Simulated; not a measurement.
System: the neutral roentgenium atom, configuration [Rn] 5f14 6d8.5 7s1 7p1.5 (open shells shared over both j by 2j + 1). Method: Dirac Kohn-Sham, PBE, spin-unpolarised, spherical densities, point nucleus; computed with the in-house radial solver.

```
Z 111
configuration [Rn] 5f14 6d8.5 7s1 7p1.5
relativity Dirac
functional pbe,pbe
spin unpolarised
j_filling average
nucleus point
c 137.035999084
```

Wanted: the large and small radial components of the 7p1/2 spinor.

The spinor has κ = 1: the large component has l = 1 and 5 radial nodes (r = 0.0363, 0.111, 0.253, 0.535 and 1.22 bohr), the small one has l = 0. The small component carries 0.0064 % of the norm; ⟨r⟩ = 3.11 bohr and the eigenvalue is −4.82 eV.

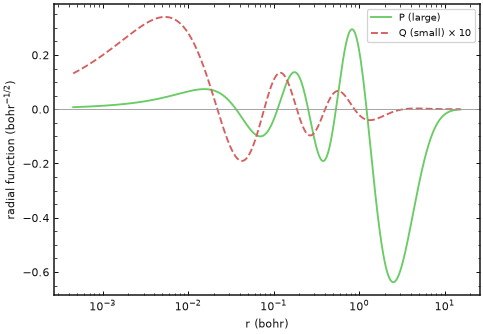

Run time: the run behind this took 0.27 s on one thread (processor not recorded).
